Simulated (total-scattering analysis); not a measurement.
# Pair distribution function of liquid Ni

450 atoms of liquid Ni at 2140 K were simulated by classical molecular dynamics, ADP Ni potential (Mishin, Mehl and Papaconstantopoulos, Acta Mater. 53, 4029 (2005)). The density is 7.68 g/cm³. All curves are averages over 8.0 ps. How it was made: 450 atoms placed at random at 7.86 g/cm³, melted at 2330 K for 8 ps, cooled at 100 K/ps.

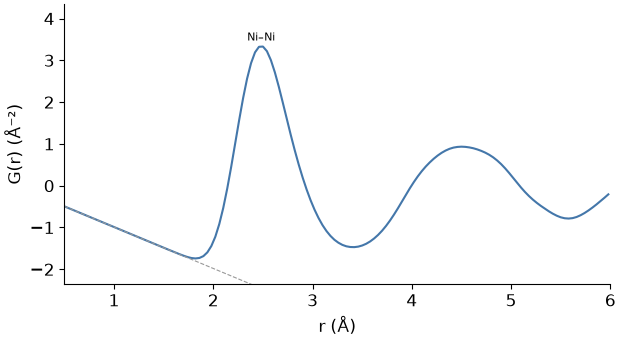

The first peak marks the nearest neighbours, whose g(r) is highest at 2.46 Å; up to the first minimum of g(r), at 3.38 Å, there are 12.4 of them. g(r) is still 0.6 there, so the count depends on where the shell is taken to end. Further peaks are lower, because the order fades with distance. The dashed line is −4πρ₀r, with 0.0788 atoms per Å³; G(r) runs along it at small r, where there are no pairs. The curve includes the broadening of a measurement up to Q = 22 Å⁻¹ with a Lorch window.

Cost of the run (LAMMPS, dynamics of 12516 steps in all, Ni, 450 atoms): 15 s of wall time on 1 thread of Intel Xeon Platinum 8488C (Sapphire Rapids), shared host.
